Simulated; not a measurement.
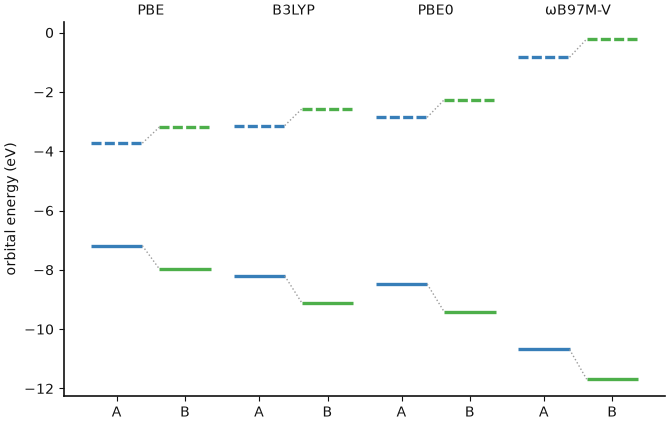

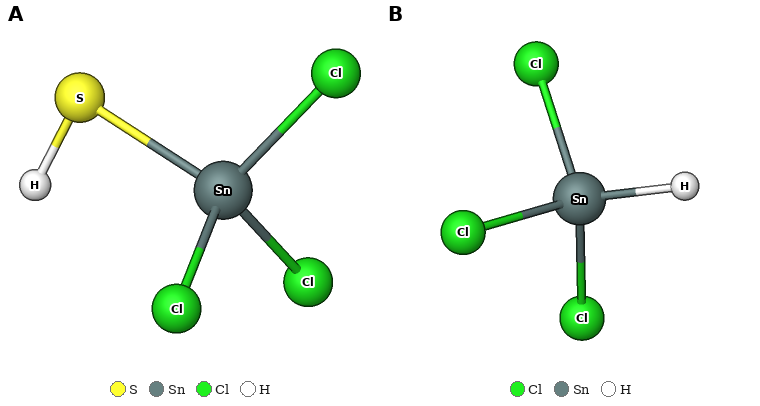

One change: A, SnHSCl₃ (SMILES [SH][Sn]([Cl])([Cl])[Cl]), becomes B, SnHCl₃ (SMILES [Cl][SnH]([Cl])[Cl]). SH on Sn is replaced by H. HOMO (solid) and LUMO (dashed) computed in def2-TZVPP at PBE0-D4/def2-TZVP geometries, both minima by their frequencies, gas phase.

Question: What does the change do to HOMO and LUMO?

Answer: PBE: the HOMO falls by 0.79 eV, the LUMO rises by 0.54 eV, and the separation goes from 3.46 to 4.79 eV. B3LYP: the HOMO falls by 0.91 eV, the LUMO rises by 0.56 eV, and the separation goes from 5.07 to 6.54 eV. PBE0: the HOMO falls by 0.94 eV, the LUMO rises by 0.60 eV, and the separation goes from 5.62 to 7.16 eV. ωB97M-V: the HOMO falls by 1.00 eV, the LUMO rises by 0.61 eV, and the separation goes from 9.85 to 11.47 eV.

Question: Do the functionals agree on the effect?

Answer: They agree on the direction for both levels; the HOMO shift lies between −1.00 and −0.79 eV and the LUMO shift between 0.54 and 0.61 eV, while the separations themselves differ by up to 6.7 eV between functionals.

Known limits of this run: core potentials past krypton; spin-orbit coupling is left out, and with Sn it can shift these values.
